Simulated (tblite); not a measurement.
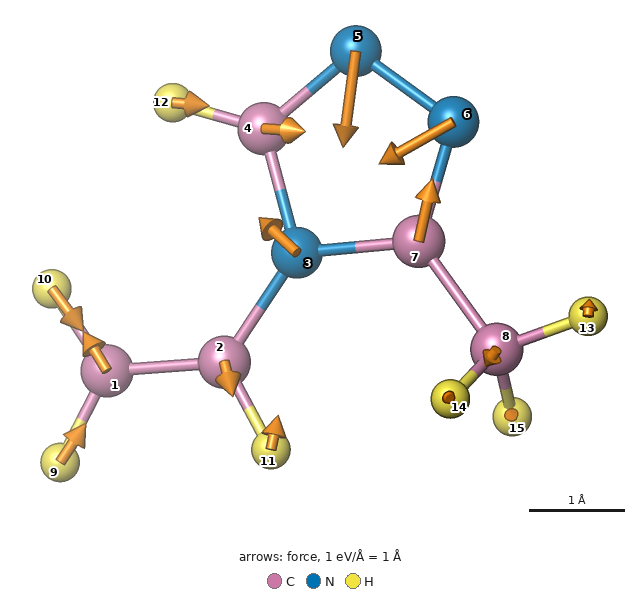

Starting geometry of C₅H₇N₃ with the computed forces as orange arrows. The picture is a ball-and-stick view, seen at a tilt.

Method: tblite, GFN2-xTB geometry optimisation, gas phase. 

> Is this structure relaxed? If not, where do the atoms go?

It isn't relaxed: the largest force vector, on N5, is 1.04 eV/Å. The final displacements follow the starting forces only in part (cosine between the two patterns 0.49). H10 moves most after the best rigid fit: 0.060 Å. By element the largest moves are H 0.060 Å, N 0.035 Å, C 0.025 Å. Near-neighbour distances that change, for instance: C1–H10 1.095 → 1.075 Å, N3–C4 1.390 → 1.372 Å, N5–N6 1.364 → 1.348 Å, N6–C7 1.313 → 1.298 Å. Among the angles between lasting bonds that change: C1–C2–H11 117.8° → 121.6°, C1–C2–N3 127.9° → 125.1°, C7–C8–H13 110.6° → 108.2°. Over 23 geometry steps the energy falls by 1.58 kcal/mol.

Run time: the GFN2-xTB geometry optimisation behind this (15 atoms in its input) needed 0.2 s of wall time on one thread of Arm Neoverse N1, with a peak memory of 0.18 GiB. The host was shared, so the time is rough.
